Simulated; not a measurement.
Molecular dynamics, with input and output: CH5Al (part 1 of 3)

- system: CH5Al
- method: RHF/6-31G*

It belongs to a series of runs on one base structure; here: dynamics from the highest image of the converged band.

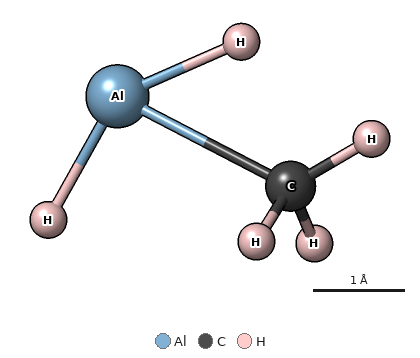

Figure 1. The structure as given in the input (ball-and-stick view, seen at a tilt). Sticks mark near contacts. Bond lengths as drawn: Al–C 2.27 Å, Al–H 1.57 Å and C–H 1.08 to 1.09 Å.

Input
```yaml
crystal:
  periodic: [false, false, false]
  atoms:
    - { symbol: Al, position_ang: [0.373814, -0.058279, -0.491973] }
    - { symbol: C, position_ang: [1.194681, -0.023824, 1.628958] }
    - { symbol: H, position_ang: [0.48069, -0.664461, 2.141179] }
    - { symbol: H, position_ang: [2.195381, -0.317063, 1.920197] }
    - { symbol: H, position_ang: [1.037874, 1.01425, 1.910476] }
    - { symbol: H, position_ang: [1.782088, -0.444303, 0.09504] }
    - { symbol: H, position_ang: [-1.044728, 0.493679, -0.087876] }
basis:
  gaussian: { orbitals: "6-31G*" }
hamiltonian:
  xc: hf
md:
  timestep: 0.5
  n_steps: 200
  ensemble: nve
  temperature: 100.0
  initial_velocities: maxwell_boltzmann
  seed: 2666
```

Hardware: 1 thread of Arm Neoverse V1, 24 GiB of memory available, shared host.

Command:
```bash
dft run input.yaml --threads 1 --pin off --max-ram 2048MiB --backend cpu --events-out ev --progress --plain --runs-dir out
```

What the program printed
```
Engine: dft, aarch64-unknown-linux-gnu
Functional definition: HF
  exchange = exact_x
  correlation = 0
503 factors; integrals over basis functions are off by at most 4.8e-4 eV
mean field evaluation 1: about -7685.5897 eV, gradient 2.4e1 eV
mean field evaluation 2: about -7685.5921 eV, gradient 2.4e1 eV
mean field evaluation 4: about -7687.5611 eV, gradient 2.2e0 eV
mean field evaluation 8: about -7687.5992 eV, gradient 1.7e-4 eV
mean field -7687.59917072 eV, -282.5140586823 hartree, gradient 1.0e-5 eV, S^2 0.000000; 0 other end points of the search recorded, 0 dependent functions left out
the calculation of the forces begins
reference -7687.59917072 eV, -282.5140586823 hartree; 12, 12 occupied and 32, 32 virtual orbitals, 503 factors
md step     0: t =     0.00 fs  T =   100.0 K  F+E_penalty+E_count = -7687.59917072 eV  E_kin = 0.064630 eV  conserved = -7687.53454073 eV  (27 SCF iters)
these checks for a lower state are left out or cut short: starts, cluster_reference, orbital_swaps, neighbouring_geometries, increment
503 factors; integrals over basis functions are off by at most 4.8e-4 eV
mean field evaluation 16: about -7687.5964 eV, gradient 5.2e-5 eV
mean field -7687.59640349 eV, -282.5139569883 hartree, gradient 5.2e-5 eV, S^2 0.000000; 0 other end points of the search recorded, 0 dependent functions left out
the calculation of the forces begins
reference -7687.59640349 eV, -282.5139569883 hartree; 12, 12 occupied and 32, 32 virtual orbitals, 503 factors
md step     1: t =     0.50 fs  T =    95.8 K  F+E_penalty+E_count = -7687.59640349 eV  E_kin = 0.061918 eV  conserved = -7687.53448555 eV  (25 SCF iters)
[... from here on the SCF iterations and repeated set-up lines of each step are left out, up to the last step ...]
md step     2: t =     1.00 fs  T =    83.2 K  F+E_penalty+E_count = -7687.58810511 eV  E_kin = 0.053770 eV  conserved = -7687.53433529 eV  (25 SCF iters)
md step     3: t =     1.50 fs  T =    65.7 K  F+E_penalty+E_count = -7687.57661687 eV  E_kin = 0.042478 eV  conserved = -7687.53413903 eV  (25 SCF iters)
md step     4: t =     2.00 fs  T =    48.0 K  F+E_penalty+E_count = -7687.56499675 eV  E_kin = 0.031034 eV  conserved = -7687.53396288 eV  (26 SCF iters)
md step     5: t =     2.50 fs  T =    34.2 K  F+E_penalty+E_count = -7687.55599209 eV  E_kin = 0.022128 eV  conserved = -7687.53386364 eV  (26 SCF iters)
md step     6: t =     3.00 fs  T =    26.8 K  F+E_penalty+E_count = -7687.55115964 eV  E_kin = 0.017295 eV  conserved = -7687.53386453 eV  (26 SCF iters)
md step     7: t =     3.50 fs  T =    25.6 K  F+E_penalty+E_count = -7687.55050241 eV  E_kin = 0.016555 eV  conserved = -7687.53394706 eV  (25 SCF iters)
md step     8: t =     4.00 fs  T =    28.9 K  F+E_penalty+E_count = -7687.55274357 eV  E_kin = 0.018679 eV  conserved = -7687.53406430 eV  (25 SCF iters)
md step     9: t =     4.50 fs  T =    33.9 K  F+E_penalty+E_count = -7687.55604304 eV  E_kin = 0.021877 eV  conserved = -7687.53416558 eV  (25 SCF iters)
md step    10: t =     5.00 fs  T =    38.0 K  F+E_penalty+E_count = -7687.55879034 eV  E_kin = 0.024574 eV  conserved = -7687.53421618 eV  (25 SCF iters)
md step    11: t =     5.50 fs  T =    40.2 K  F+E_penalty+E_count = -7687.56016013 eV  E_kin = 0.025954 eV  conserved = -7687.53420571 eV  (25 SCF iters)
md step    12: t =     6.00 fs  T =    40.4 K  F+E_penalty+E_count = -7687.56028761 eV  E_kin = 0.026141 eV  conserved = -7687.53414683 eV  (25 SCF iters)
md step    13: t =     6.50 fs  T =    40.2 K  F+E_penalty+E_count = -7687.56007843 eV  E_kin = 0.026010 eV  conserved = -7687.53406806 eV  (25 SCF iters)
md step    14: t =     7.00 fs  T =    41.4 K  F+E_penalty+E_count = -7687.56075957 eV  E_kin = 0.026755 eV  conserved = -7687.53400487 eV  (26 SCF iters)
md step    15: t =     7.50 fs  T =    45.4 K  F+E_penalty+E_count = -7687.56331963 eV  E_kin = 0.029331 eV  conserved = -7687.53398839 eV  (26 SCF iters)
md step    16: t =     8.00 fs  T =    52.6 K  F+E_penalty+E_count = -7687.56801891 eV  E_kin = 0.033985 eV  conserved = -7687.53403416 eV  (25 SCF iters)
md step    17: t =     8.50 fs  T =    61.9 K  F+E_penalty+E_count = -7687.57414891 eV  E_kin = 0.040015 eV  conserved = -7687.53413431 eV  (25 SCF iters)
md step    18: t =     9.00 fs  T =    71.0 K  F+E_penalty+E_count = -7687.58016019 eV  E_kin = 0.045902 eV  conserved = -7687.53425782 eV  (26 SCF iters)
md step    19: t =     9.50 fs  T =    77.0 K  F+E_penalty+E_count = -7687.58415182 eV  E_kin = 0.049792 eV  conserved = -7687.53435958 eV  (25 SCF iters)
md step    20: t =    10.00 fs  T =    77.6 K  F+E_penalty+E_count = -7687.58457696 eV  E_kin = 0.050181 eV  conserved = -7687.53439581 eV  (25 SCF iters)
md step    21: t =    10.50 fs  T =    72.1 K  F+E_penalty+E_count = -7687.58092418 eV  E_kin = 0.046584 eV  conserved = -7687.53434026 eV  (29 SCF iters)
md step    22: t =    11.00 fs  T =    61.8 K  F+E_penalty+E_count = -7687.57411788 eV  E_kin = 0.039921 eV  conserved = -7687.53419710 eV  (24 SCF iters)
md step    23: t =    11.50 fs  T =    50.2 K  F+E_penalty+E_count = -7687.56643846 eV  E_kin = 0.032433 eV  conserved = -7687.53400515 eV  (23 SCF iters)
md step    24: t =    12.00 fs  T =    41.9 K  F+E_penalty+E_count = -7687.56090561 eV  E_kin = 0.027078 eV  conserved = -7687.53382799 eV  (24 SCF iters)
md step    25: t =    12.50 fs  T =    41.1 K  F+E_penalty+E_count = -7687.56028905 eV  E_kin = 0.026560 eV  conserved = -7687.53372916 eV  (24 SCF iters)
md step    26: t =    13.00 fs  T =    50.1 K  F+E_penalty+E_count = -7687.56613525 eV  E_kin = 0.032394 eV  conserved = -7687.53374094 eV  (24 SCF iters)
md step    27: t =    13.50 fs  T =    68.7 K  F+E_penalty+E_count = -7687.57827548 eV  E_kin = 0.044429 eV  conserved = -7687.53384642 eV  (24 SCF iters)
md step    28: t =    14.00 fs  T =    94.5 K  F+E_penalty+E_count = -7687.59508723 eV  E_kin = 0.061101 eV  conserved = -7687.53398586 eV  (24 SCF iters)
md step    29: t =    14.50 fs  T =   124.3 K  F+E_penalty+E_count = -7687.61441417 eV  E_kin = 0.080331 eV  conserved = -7687.53408305 eV  (23 SCF iters)
md step    30: t =    15.00 fs  T =   155.8 K  F+E_penalty+E_count = -7687.63475269 eV  E_kin = 0.100679 eV  conserved = -7687.53407365 eV  (23 SCF iters)
md step    31: t =    15.50 fs  T =   189.3 K  F+E_penalty+E_count = -7687.65627067 eV  E_kin = 0.122349 eV  conserved = -7687.53392162 eV  (23 SCF iters)
md step    32: t =    16.00 fs  T =   228.6 K  F+E_penalty+E_count = -7687.68139593 eV  E_kin = 0.147774 eV  conserved = -7687.53362147 eV  (23 SCF iters)
md step    33: t =    16.50 fs  T =   281.2 K  F+E_penalty+E_count = -7687.71492568 eV  E_kin = 0.181733 eV  conserved = -7687.53319297 eV  (23 SCF iters)
md step    34: t =    17.00 fs  T =   357.5 K  F+E_penalty+E_count = -7687.76373747 eV  E_kin = 0.231062 eV  conserved = -7687.53267526 eV  (23 SCF iters)
md step    35: t =    17.50 fs  T =   470.5 K  F+E_penalty+E_count = -7687.83620667 eV  E_kin = 0.304080 eV  conserved = -7687.53212711 eV  (23 SCF iters)
md step    36: t =    18.00 fs  T =   633.9 K  F+E_penalty+E_count = -7687.94135677 eV  E_kin = 0.409716 eV  conserved = -7687.53164077 eV  (23 SCF iters)
md step    37: t =    18.50 fs  T =   860.5 K  F+E_penalty+E_count = -7688.08755414 eV  E_kin = 0.556168 eV  conserved = -7687.53138636 eV  (22 SCF iters)
md step    38: t =    19.00 fs  T =  1158.0 K  F+E_penalty+E_count = -7688.28013167 eV  E_kin = 0.748439 eV  conserved = -7687.53169238 eV  (23 SCF iters)
md step    39: t =    19.50 fs  T =  1522.0 K  F+E_penalty+E_count = -7688.51680104 eV  E_kin = 0.983656 eV  conserved = -7687.53314501 eV  (21 SCF iters)
md step    40: t =    20.00 fs  T =  1923.1 K  F+E_penalty+E_count = -7688.77951874 eV  E_kin = 1.242890 eV  conserved = -7687.53662908 eV  (21 SCF iters)
md step    41: t =    20.50 fs  T =  2289.3 K  F+E_penalty+E_count = -7689.02264541 eV  E_kin = 1.479564 eV  conserved = -7687.54308132 eV  (21 SCF iters)
md step    42: t =    21.00 fs  T =  2491.6 K  F+E_penalty+E_count = -7689.16253510 eV  E_kin = 1.610315 eV  conserved = -7687.55221978 eV  (21 SCF iters)
md step    43: t =    21.50 fs  T =  2369.1 K  F+E_penalty+E_count = -7689.09013024 eV  E_kin = 1.531121 eV  conserved = -7687.55900924 eV  (21 SCF iters)
md step    44: t =    22.00 fs  T =  1864.8 K  F+E_penalty+E_count = -7688.75614184 eV  E_kin = 1.205196 eV  conserved = -7687.55094555 eV  (21 SCF iters)
md step    45: t =    22.50 fs  T =  1262.7 K  F+E_penalty+E_count = -7688.34026098 eV  E_kin = 0.816103 eV  conserved = -7687.52415789 eV  (21 SCF iters)
md step    46: t =    23.00 fs  T =  1141.3 K  F+E_penalty+E_count = -7688.24961668 eV  E_kin = 0.737654 eV  conserved = -7687.51196275 eV  (22 SCF iters)
md step    47: t =    23.50 fs  T =  1727.4 K  F+E_penalty+E_count = -7688.65193209 eV  E_kin = 1.116446 eV  conserved = -7687.53548572 eV  (28 SCF iters)
md step    48: t =    24.00 fs  T =  2564.0 K  F+E_penalty+E_count = -7689.21518377 eV  E_kin = 1.657108 eV  conserved = -7687.55807529 eV  (22 SCF iters)
md step    49: t =    24.50 fs  T =  3114.7 K  F+E_penalty+E_count = -7689.57239744 eV  E_kin = 2.013000 eV  conserved = -7687.55939764 eV  (21 SCF iters)
md step    50: t =    25.00 fs  T =  3237.0 K  F+E_penalty+E_count = -7689.64254933 eV  E_kin = 2.092046 eV  conserved = -7687.55050354 eV  (22 SCF iters)
md step    51: t =    25.50 fs  T =  3057.3 K  F+E_penalty+E_count = -7689.51786347 eV  E_kin = 1.975944 eV  conserved = -7687.54191901 eV  (22 SCF iters)
md step    52: t =    26.00 fs  T =  2743.1 K  F+E_penalty+E_count = -7689.30939459 eV  E_kin = 1.772878 eV  conserved = -7687.53651661 eV  (22 SCF iters)
md step    53: t =    26.50 fs  T =  2411.5 K  F+E_penalty+E_count = -7689.09237331 eV  E_kin = 1.558576 eV  conserved = -7687.53379699 eV  (22 SCF iters)
md step    54: t =    27.00 fs  T =  2125.3 K  F+E_penalty+E_count = -7688.90629945 eV  E_kin = 1.373604 eV  conserved = -7687.53269563 eV  (22 SCF iters)
md step    55: t =    27.50 fs  T =  1911.4 K  F+E_penalty+E_count = -7688.76776440 eV  E_kin = 1.235369 eV  conserved = -7687.53239561 eV  (22 SCF iters)
md step    56: t =    28.00 fs  T =  1778.1 K  F+E_penalty+E_count = -7688.68156161 eV  E_kin = 1.149162 eV  conserved = -7687.53239956 eV  (22 SCF iters)
md step    57: t =    28.50 fs  T =  1725.8 K  F+E_penalty+E_count = -7688.64779740 eV  E_kin = 1.115354 eV  conserved = -7687.53244387 eV  (22 SCF iters)
md step    58: t =    29.00 fs  T =  1753.6 K  F+E_penalty+E_count = -7688.66579802 eV  E_kin = 1.133381 eV  conserved = -7687.53241727 eV  (22 SCF iters)
md step    59: t =    29.50 fs  T =  1862.1 K  F+E_penalty+E_count = -7688.73581971 eV  E_kin = 1.203503 eV  conserved = -7687.53231683 eV  (22 SCF iters)
md step    60: t =    30.00 fs  T =  2053.1 K  F+E_penalty+E_count = -7688.85914940 eV  E_kin = 1.326914 eV  conserved = -7687.53223508 eV  (22 SCF iters)
md step    61: t =    30.50 fs  T =  2327.7 K  F+E_penalty+E_count = -7689.03675543 eV  E_kin = 1.504379 eV  conserved = -7687.53237629 eV  (21 SCF iters)
md step    62: t =    31.00 fs  T =  2681.7 K  F+E_penalty+E_count = -7689.26627789 eV  E_kin = 1.733185 eV  conserved = -7687.53309320 eV  (21 SCF iters)
md step    63: t =    31.50 fs  T =  3097.6 K  F+E_penalty+E_count = -7689.53690081 eV  E_kin = 2.001971 eV  conserved = -7687.53492982 eV  (21 SCF iters)
md step    64: t =    32.00 fs  T =  3532.6 K  F+E_penalty+E_count = -7689.82170634 eV  E_kin = 2.283105 eV  conserved = -7687.53860147 eV  (21 SCF iters)
md step    65: t =    32.50 fs  T =  3904.9 K  F+E_penalty+E_count = -7690.06840851 eV  E_kin = 2.523765 eV  conserved = -7687.54464390 eV  (20 SCF iters)
md step    66: t =    33.00 fs  T =  4089.1 K  F+E_penalty+E_count = -7690.19486833 eV  E_kin = 2.642807 eV  conserved = -7687.55206132 eV  (21 SCF iters)
md step    67: t =    33.50 fs  T =  3952.9 K  F+E_penalty+E_count = -7690.11030804 eV  E_kin = 2.554755 eV  conserved = -7687.55555257 eV  (21 SCF iters)
md step    68: t =    34.00 fs  T =  3483.8 K  F+E_penalty+E_count = -7689.79729901 eV  E_kin = 2.251579 eV  conserved = -7687.54572019 eV  (20 SCF iters)
md step    69: t =    34.50 fs  T =  2949.4 K  F+E_penalty+E_count = -7689.43056734 eV  E_kin = 1.906226 eV  conserved = -7687.52434163 eV  (21 SCF iters)
md step    70: t =    35.00 fs  T =  2785.9 K  F+E_penalty+E_count = -7689.31815567 eV  E_kin = 1.800545 eV  conserved = -7687.51761039 eV  (22 SCF iters)
md step    71: t =    35.50 fs  T =  3121.1 K  F+E_penalty+E_count = -7689.55234312 eV  E_kin = 2.017182 eV  conserved = -7687.53516079 eV  (21 SCF iters)
md step    72: t =    36.00 fs  T =  3619.5 K  F+E_penalty+E_count = -7689.89023478 eV  E_kin = 2.339262 eV  conserved = -7687.55097243 eV  (21 SCF iters)
md step    73: t =    36.50 fs  T =  3915.2 K  F+E_penalty+E_count = -7690.08260148 eV  E_kin = 2.530378 eV  conserved = -7687.55222348 eV  (22 SCF iters)
md step    74: t =    37.00 fs  T =  3912.4 K  F+E_penalty+E_count = -7690.07471587 eV  E_kin = 2.528561 eV  conserved = -7687.54615509 eV  (23 SCF iters)
md step    75: t =    37.50 fs  T =  3700.3 K  F+E_penalty+E_count = -7689.93151440 eV  E_kin = 2.391481 eV  conserved = -7687.54003340 eV  (22 SCF iters)
md step    76: t =    38.00 fs  T =  3399.6 K  F+E_penalty+E_count = -7689.73324398 eV  E_kin = 2.197191 eV  conserved = -7687.53605325 eV  (21 SCF iters)
md step    77: t =    38.50 fs  T =  3097.8 K  F+E_penalty+E_count = -7689.53599356 eV  E_kin = 2.002076 eV  conserved = -7687.53391754 eV  (21 SCF iters)
md step    78: t =    39.00 fs  T =  2844.5 K  F+E_penalty+E_count = -7689.37126325 eV  E_kin = 1.838410 eV  conserved = -7687.53285312 eV  (22 SCF iters)
md step    79: t =    39.50 fs  T =  2666.1 K  F+E_penalty+E_count = -7689.25536216 eV  E_kin = 1.723072 eV  conserved = -7687.53229062 eV  (22 SCF iters)
md step    80: t =    40.00 fs  T =  2576.5 K  F+E_penalty+E_count = -7689.19716431 eV  E_kin = 1.665220 eV  conserved = -7687.53194449 eV  (22 SCF iters)
md step    81: t =    40.50 fs  T =  2584.6 K  F+E_penalty+E_count = -7689.20214684 eV  E_kin = 1.670412 eV  conserved = -7687.53173438 eV  (21 SCF iters)
md step    82: t =    41.00 fs  T =  2695.0 K  F+E_penalty+E_count = -7689.27351310 eV  E_kin = 1.741808 eV  conserved = -7687.53170502 eV  (21 SCF iters)
md step    83: t =    41.50 fs  T =  2908.1 K  F+E_penalty+E_count = -7689.41147529 eV  E_kin = 1.879488 eV  conserved = -7687.53198723 eV  (22 SCF iters)
md step    84: t =    42.00 fs  T =  3216.0 K  F+E_penalty+E_count = -7689.61127609 eV  E_kin = 2.078471 eV  conserved = -7687.53280469 eV  (21 SCF iters)
md step    85: t =    42.50 fs  T =  3598.0 K  F+E_penalty+E_count = -7689.85991750 eV  E_kin = 2.325398 eV  conserved = -7687.53451951 eV  (21 SCF iters)
md step    86: t =    43.00 fs  T =  4012.7 K  F+E_penalty+E_count = -7690.13109659 eV  E_kin = 2.593416 eV  conserved = -7687.53768016 eV  (20 SCF iters)
md step    87: t =    43.50 fs  T =  4386.8 K  F+E_penalty+E_count = -7690.37807984 eV  E_kin = 2.835163 eV  conserved = -7687.54291702 eV  (20 SCF iters)
md step    88: t =    44.00 fs  T =  4606.1 K  F+E_penalty+E_count = -7690.52711425 eV  E_kin = 2.976910 eV  conserved = -7687.55020396 eV  (20 SCF iters)
md step    89: t =    44.50 fs  T =  4529.5 K  F+E_penalty+E_count = -7690.48406900 eV  E_kin = 2.927438 eV  conserved = -7687.55663084 eV  (20 SCF iters)
md step    90: t =    45.00 fs  T =  4073.8 K  F+E_penalty+E_count = -7690.18660170 eV  E_kin = 2.632902 eV  conserved = -7687.55369928 eV  (20 SCF iters)
md step    91: t =    45.50 fs  T =  3392.7 K  F+E_penalty+E_count = -7689.72673977 eV  E_kin = 2.192682 eV  conserved = -7687.53405772 eV  (20 SCF iters)
```

The run behind this (7 atoms in its input) took 77 s of wall time on one thread of Arm Neoverse V1. The machine was shared with other jobs. The program was a development build.
